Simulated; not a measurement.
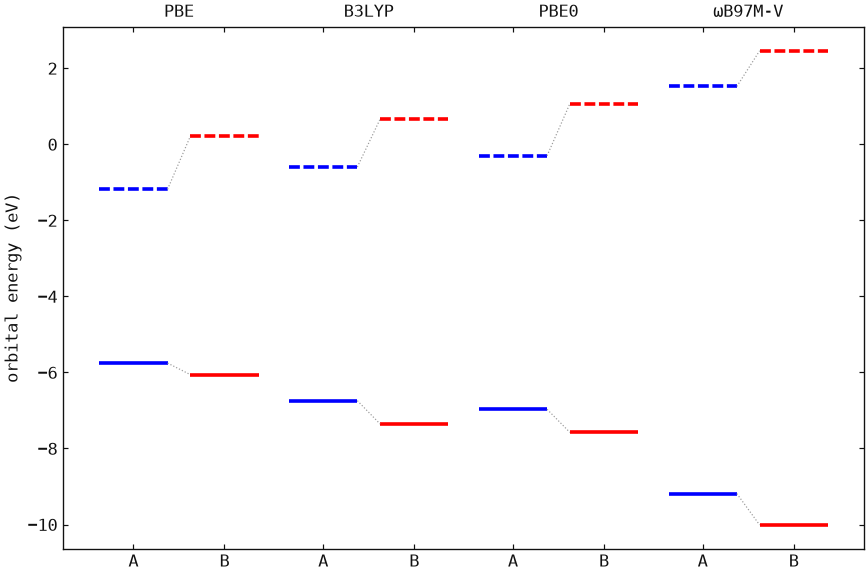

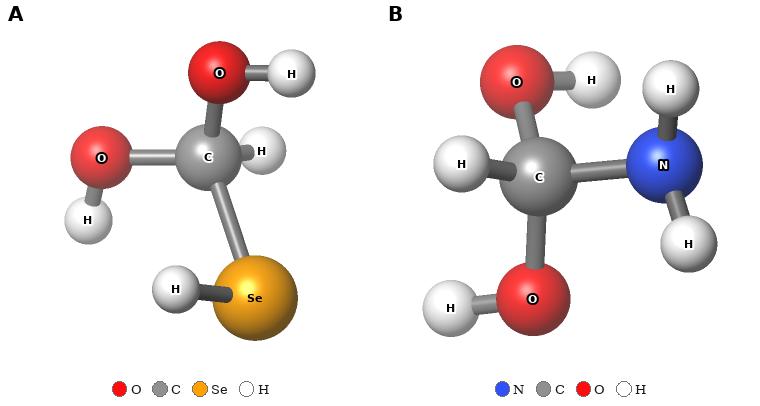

One change: A, CH₄O₂Se (SMILES OC(O)[SeH]), becomes B, CH₅NO₂ (SMILES NC(O)O). SeH on C is replaced by NH₂. HOMO (solid) and LUMO (dashed) computed in def2-TZVPP at PBE0-D4/def2-TZVP geometries, both minima by their frequencies, gas phase. Empty levels above zero depend strongly on the basis.

What does the change do to HOMO and LUMO?

PBE: the HOMO falls by 0.30 eV, the LUMO rises by 1.39 eV, and the separation goes from 4.57 to 6.27 eV. B3LYP: the HOMO falls by 0.61 eV, the LUMO rises by 1.26 eV, and the separation goes from 6.14 to 8.02 eV. PBE0: the HOMO falls by 0.61 eV, the LUMO rises by 1.37 eV, and the separation goes from 6.67 to 8.64 eV. ωB97M-V: the HOMO falls by 0.82 eV, the LUMO rises by 0.94 eV, and the separation goes from 10.71 to 12.47 eV.

Do the functionals agree on the effect?

They agree on the direction for both levels; the HOMO shift lies between −0.82 and −0.30 eV and the LUMO shift between 0.94 and 1.39 eV, while the separations themselves differ by up to 6.2 eV between functionals.
